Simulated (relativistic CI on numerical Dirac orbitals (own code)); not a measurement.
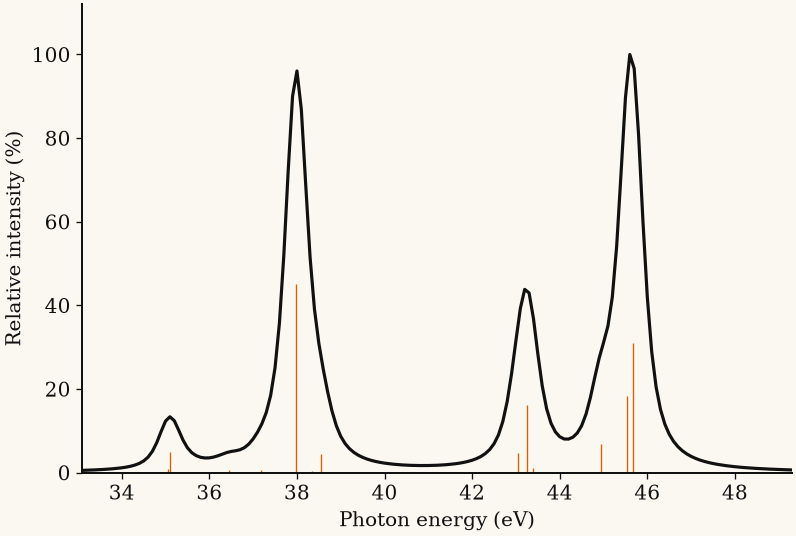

Computed core-level spectrum (absorption) of an ion of charge +6 in a field of Oh symmetry with 10Dq = 60,200 cm⁻¹. Sticks are the strongest transitions, on a scale of their own. Multiplet model: relativistic Dirac–Coulomb–Breit theory, one configuration a step, Slater integrals scaled by 1, 80 K, Voigt broadening (Lorentzian 0.45 eV, Gaussian 0.3 eV full widths), computed with a radial Dirac CI code.

Question: Identify the element and the shell or line.

Answer: N₆,₇ X-ray absorption of W⁶⁺ (tungsten, Z = 74), initial configuration [Xe] 4f¹⁴. The main maxima lie at 35.1 eV (13), 38.0 eV (96), 43.2 eV (44) and 45.6 eV (100), heights in % of the largest; the centroid is at 41.8 eV. The ground state has S = 0.00.

Caveat: free-ion energies, so absolute edge positions are off by a few eV from solids.
